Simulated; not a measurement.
## A series of single points on Ga$_{2}$P$_{2}$H

System: Ga$_{2}$P$_{2}$H (slab, 10 atoms in the cell).
Method: DFT PBE+D3(BJ), scalar-relativistic, plane waves, PAW, PAW set soft_1, no spin polarisation.

The 8 runs differ only in the geometry, by a shift of atoms along one path in a fixed cell. The shift s is measured from run 5: H9 moves along the Cartesian direction (0.00, 0.00, 1.00), and H10 with it in fixed proportion.

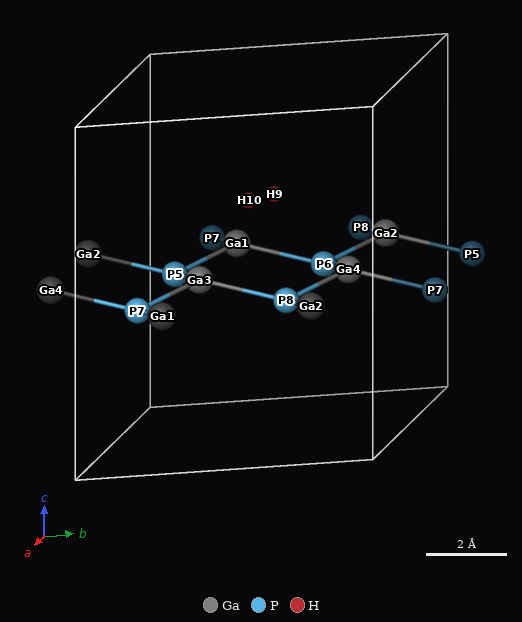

Figure 1. The structure of run 5 (ball-and-stick view of the cell of the calculation, with the vacuum cut short, seen slightly off an axis; neighbours outside the cell are drawn fainter; atoms are numbered from 1 in the order of the input).

### Input of run 5
```yaml
crystal:
  lattice:
    - [7.7624158695, 0.0, 0.0]
    - [-3.8812079347, 6.7224493377, 0.0]
    - [0.0, 0.0, 18.3968054313]
  atoms:
    - { symbol: Ga, position: [0.1666666667, 0.3333333333, 0.2389983113] }
    - { symbol: Ga, position: [0.1666666667, 0.8333333333, 0.2389983113] }
    - { symbol: Ga, position: [0.6666666667, 0.3333333333, 0.2389983113] }
    - { symbol: Ga, position: [0.6666666667, 0.8333333333, 0.2389983113] }
    - { symbol: P, position: [0.3333333333, 0.1666666667, 0.2174290539] }
    - { symbol: P, position: [0.3333333333, 0.6666666667, 0.2174290539] }
    - { symbol: P, position: [0.8333333333, 0.1666666667, 0.2174290539] }
    - { symbol: P, position: [0.8333333333, 0.6666666667, 0.2174290539] }
    - { symbol: H, position: [0.4658234687, 0.5341765313, 0.3330363771] }
    - { symbol: H, position: [0.5341765313, 0.4658234687, 0.3330363771] }
basis:
  ecutwfc: 420
kpoints:
  mp_grid: { grid: [6, 6, 1] }
hamiltonian:
  xc: pbe
  pseudopotentials: { kind: paw, paw: { folder: soft_1 } }
  dispersion: d3bj
scf:
  occupations: { method: gaussian, width: 0.05 }
output:
  forces: true
  eigenvalues: true
efield:
  axis: 3
  dipole_correction: true
  ramp_width: 0.04
```

Command:
```bash
dft run input.yaml --threads 1 --pin off --max-ram 3072MiB --backend cpu --events-out ev --progress --plain --runs-dir out
```

Run 4 differs from it as follows:
```diff
-    - { symbol: H, position: [0.4658234687, 0.5341765313, 0.3330363771] }
-    - { symbol: H, position: [0.5341765313, 0.4658234687, 0.3330363771] }
+    - { symbol: H, position: [0.4658234687, 0.5341765313, 0.3156420528] }
+    - { symbol: H, position: [0.5341765313, 0.4658234687, 0.3156420528] }
```

### Results, with one run withheld

| run | shift s of H9 (Å) | free energy per atom, from the lowest run given (meV) | gap on the mesh (eV) | force along the path (eV/Å) |
| --- | --- | --- | --- | --- |
| 1 | −1.2800 | 177.34 | 1.41 | 1.344 |
| 2 | −0.9600 | 129.44 | 1.66 | 1.577 |
| 3 | −0.6400 | 81.22 | 1.85 | 1.367 |
| 4 | −0.3200 | ? | ? | ? |
| 5 | 0.0000 | 21.09 | 1.82 | 0.551 |
| 6 | 0.3200 | 8.00 | 1.80 | 0.285 |
| 7 | 0.8700 | 0.10 | 1.78 | 0.041 |
| 8 | 1.2700 | 0.00 | 1.77 | −0.025 |

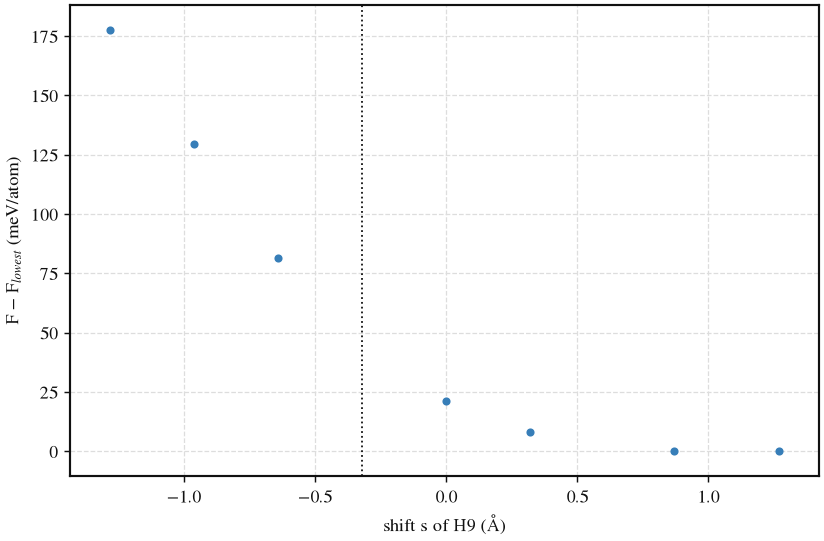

Figure 2. Free energy per atom of the runs given; the dotted line marks run 4.

What should run 4 give?

A cubic polynomial in the coordinate, fitted to the 7 runs given, misses them by at most 4.07 meV per atom. With x = s + 0.0600, it reads F = 27.897 − 67.951 x + 41.311 x² − 3.9227 x³ (meV per atom). At run 4 it gives 48.43 meV per atom, and the run itself gives 44.46. The slope of the fit gives a force −dF/ds of 0.902 eV/Å along the path (summed over the atoms that move), and the printed forces give 0.927 eV/Å. The fit has its minimum at s = 0.8913 Å. So low a polynomial doesn't follow these energies more closely. The gap on the mesh lies between 1.41 eV (run 1) and 1.85 eV (run 3); run 4 has 1.84 eV. These are gaps of this functional on this mesh, which can miss the band edges; they aren't the measured gap.

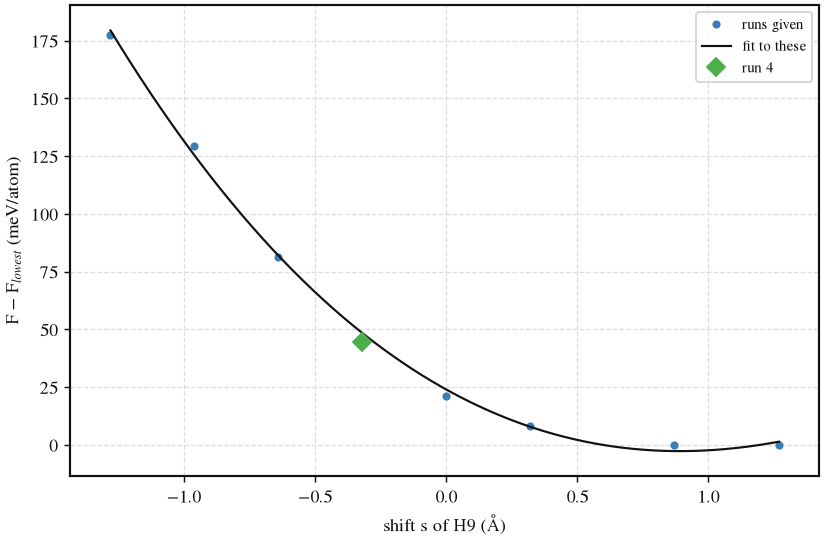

Figure 3. The fit and the withheld run.

### Output, shortened to warnings, some set-up lines, iterations and results (run 4)
```
Basis set: ecut = 420 eV, 18751 PW (Γ), exchange–correlation on 108×108×250 points (8 copies of the dense FFT grid, shifted against one another)
Symmetry: 2 space group operations
k-points: 13 of 36 (time reversal used)
Initial density: superposition of atomic densities (neutral atoms: chi_scale 0, normalization atom)
[...]
SCF iter   1: F=—  HF=-18188.993238 eV  |F-HF|=—  |Δ(HF+E_count)|=         —  Δρ=2.31e-2  dr2=7.50e0  ethr=3.10e-3  p=-0.000 e·Å  D=-1.67e-6 V/Å  ΔV_dip=0.00 eV  …
SCF iter   2: F=—  HF=-18187.105102 eV  |F-HF|=—  |Δ(HF+E_count)|=    1.89e0  Δρ=1.07e-2  dr2=1.23e0  ethr=3.10e-3  p=0.370 e·Å  D=6.97e-2 V/Å  ΔV_dip=-1.28 eV  …
SCF iter   3: F=—  HF=-18186.915975 eV  |F-HF|=—  |Δ(HF+E_count)|=   1.89e-1  Δρ=4.80e-3  dr2=3.77e-1  ethr=1.66e-3  p=0.068 e·Å  D=1.27e-2 V/Å  ΔV_dip=-0.23 eV  …
SCF iter   4: F=—  HF=-18186.846770 eV  |F-HF|=—  |Δ(HF+E_count)|=   6.92e-2  Δρ=1.46e-3  dr2=2.15e-2  ethr=5.09e-4  p=0.241 e·Å  D=4.54e-2 V/Å  ΔV_dip=-0.84 eV  …
SCF iter   5: F=—  HF=-18186.847148 eV  |F-HF|=—  |Δ(HF+E_count)|=   3.78e-4  Δρ=5.06e-4  dr2=1.84e-3  ethr=2.90e-5  p=0.222 e·Å  D=4.19e-2 V/Å  ΔV_dip=-0.77 eV  …
SCF iter   6: F=—  HF=-18186.847075 eV  |F-HF|=—  |Δ(HF+E_count)|=   7.25e-5  Δρ=1.38e-4  dr2=1.69e-4  ethr=2.48e-6  p=0.229 e·Å  D=4.31e-2 V/Å  ΔV_dip=-0.79 eV  …
SCF iter   7: F=—  HF=-18186.847158 eV  |F-HF|=—  |Δ(HF+E_count)|=   8.29e-5  Δρ=4.18e-5  dr2=1.75e-5  ethr=2.28e-7  p=0.229 e·Å  D=4.31e-2 V/Å  ΔV_dip=-0.79 eV  …
SCF iter   8: F=—  HF=-18186.847098 eV  |F-HF|=—  |Δ(HF+E_count)|=   5.99e-5  Δρ=1.58e-5  dr2=2.88e-6  ethr=2.36e-8  p=0.229 e·Å  D=4.31e-2 V/Å  ΔV_dip=-0.79 eV  …
SCF iter   9: F=—  HF=-18186.847100 eV  |F-HF|=—  |Δ(HF+E_count)|=   2.30e-6  Δρ=5.33e-6  dr2=2.19e-7  ethr=3.89e-9  p=0.229 e·Å  D=4.32e-2 V/Å  ΔV_dip=-0.79 eV  …
SCF iter  10: F=-18186.847101 eV  HF=-18186.847101 eV  |F-HF|=3.61e-8  |Δ(HF+E_count)|=   4.14e-7  Δρ=1.78e-6  dr2=4.60e-8  ethr=1.35e-10  p=0.229 e·Å  D=4.32e-2 V/Å  …
SCF 1 converged in 10 iterations: F = -18186.847101 eV  dr2 = 4.60e-8
SCF converged after 10 iterations
Free energy (F): -18186.847101 eV
Harris-Foulkes:  -18186.847101 eV  (|F-HF|=3.61e-8)
Internal energy: -18186.847101 eV  (E = F + TS)
E sigma→0 (E₀):  -18186.847101 eV
Fermi energy:    -2.416716 eV
Dipole field:    D = 0.043153 V/Å  (p = 0.228937 e·Å, saw-weighted, corrected)
Work function:   Φ+ = 4.1280 eV   Φ− = 4.9219 eV
Levels:          The Fermi level and band energies are counted from a zero that moves with the ramp; work functions are not
--- Per-component energies (eV) ---
  E_band       = -967.516226
  E_kinetic    = 741.312524
  E_local      = -29602.972889  (includes V_loc(G=0)·N_el)
  E_nonlocal   = -243.894085
  E_hartree    = 15135.452296
  E_xc         = -558.375987
  E_vxc        = -484.515289  (∫ρ·V_xc dr)
  E_paw        = -10194.288330  (= ΣΔE_a)
  E_vpaw       = -1650.194812  (= ΣTr[D̂ρ^β])
  E_aug_tail   = -0.002673  (compensation charges beyond the density's cutoff)
  E_efield     = 0.004940  (sawtooth field / dipole correction)
  E_vefield    = 1.848379  (∫n·V_field dr)
  E_ewald      = 6537.118980
  E_disp       = -1.201877  (pairwise vdW)
  E_smearing   = -0.000000  (= −TS)
  E_closure    = 0.000000  (closes the sum)
  Σ components = -18186.847101   (vs F -18186.847101, Δ=0.00e0)
--- Forces (eV/Å), atoms counted from 1 ---
  atom   1  Ga    -0.10018219    -0.17085653    -0.11644923
  atom   2  Ga    -0.11250949     0.06495738    -0.12320549
  atom   3  Ga     0.15392438    -0.08886828    -0.13132226
  atom   4  Ga     0.09787500     0.17218859    -0.11644923
  atom   5  P      0.00576483    -0.27682375    -0.17228328
  atom   6  P     -0.09037612     0.05217868    -0.07377251
  atom   7  P     -0.01544039     0.00891451    -0.02147547
  atom   8  P      0.24261881     0.13341938    -0.17228328
  atom   9  H      2.24114365    -1.29392489     0.43167624
  atom  10  H     -2.42281711     1.39881411     0.49555557
  max |Σ_I F_I| component: 8.94e-6 eV/Å
```

Time and hardware: 8 timed runs behind this (PBE+D3(BJ) single point; inputs of 10 atoms) needed 57 to 62 s of wall time each (median 60 s), on one thread of Arm Neoverse V2. The hosts were shared with other jobs. The program was a development build.
